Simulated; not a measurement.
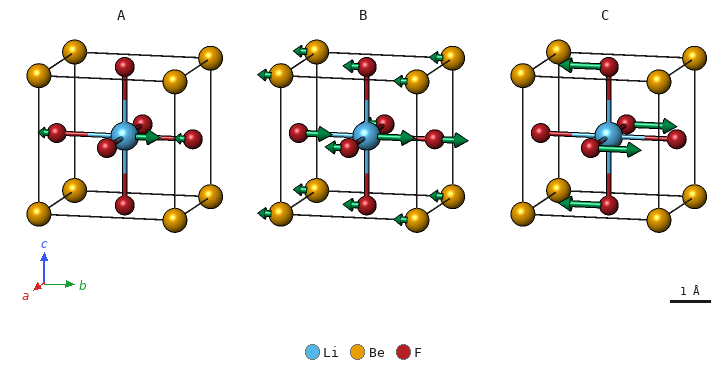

Modes of crystalline LiBeF$_{3}$ (a generated structure), space group Pm-3m (No. 221), at the zone centre (one member of each degenerate set). The green arrows are the displacements of the atoms (eigenvector over the root of the mass), of arbitrary overall length and sign. A ball-and-stick model of the cell of the calculation, seen slightly off an axis.

Computed with an electronic-structure code, DFT PBE, scalar-relativistic, plane waves, PAW.

Frequencies are those without the non-analytic (LO–TO) term.

Q: Which are infrared-active and which Raman-active?

A: A is T₁u, infrared-active by symmetry (731 cm⁻¹). B is T₁u, infrared-active by symmetry (387 cm⁻¹). C is T₂u, silent by symmetry (neither infrared- nor Raman-active) (232i cm⁻¹). The crystal has a centre of inversion, so no mode is both.

Timing: the PBE phonon run behind this needed 87 s on one thread of Arm Neoverse V2, with a peak memory of 0.78 GiB. The host was shared, so the time is rough. The program was a development build.
